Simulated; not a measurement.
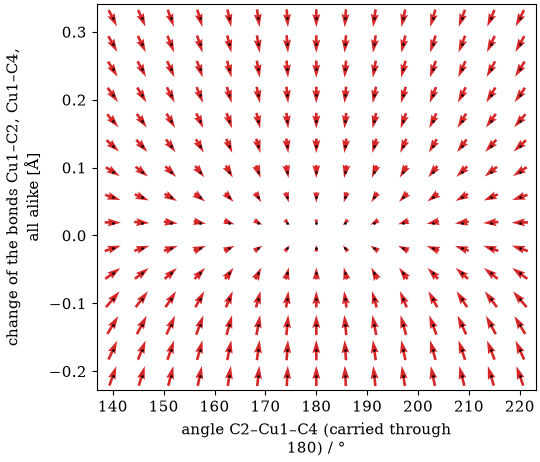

Cu(CO)Me (C₂H₃CuO). Coordinates scanned: (1) angle C2–Cu1–C4 (carried through 180); (2) change of the bonds Cu1–C2, Cu1–C4, all alike. Nothing is relaxed (all other coordinates rigid). Grid: 15 × 15 points. Points are written as (first, second). Method: RKS PBE0-D4/def2-SVP.

In the figure: dots at the grid points, arrows along the force (downhill), their lengths compressed.

The arrows alone are given. Where is the energy lowest?

The arrows converge at about (180°, 0.000 Å) (read from the interpolated surface).

The energy map of the same scan:

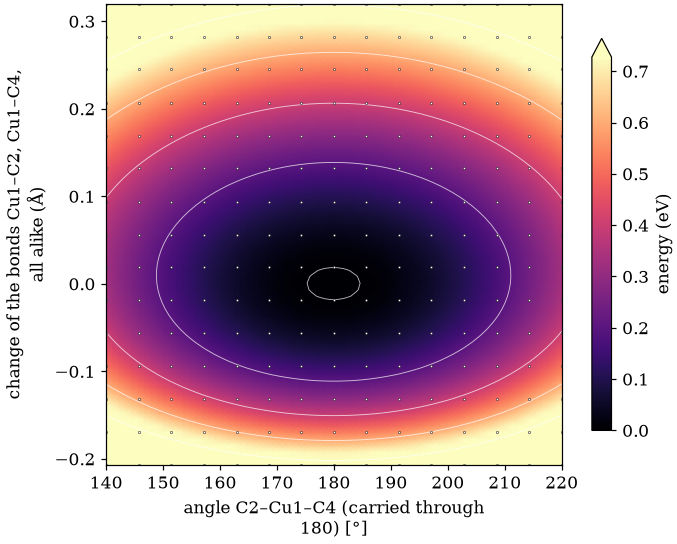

Energies are in eV, from the lowest grid point; between grid points the surface is interpolated.

Cost: the run behind this (7 atoms in its input) took 25 min of wall time on one thread of Arm Neoverse N1. The host was shared, so the time is rough. The program was a development build.
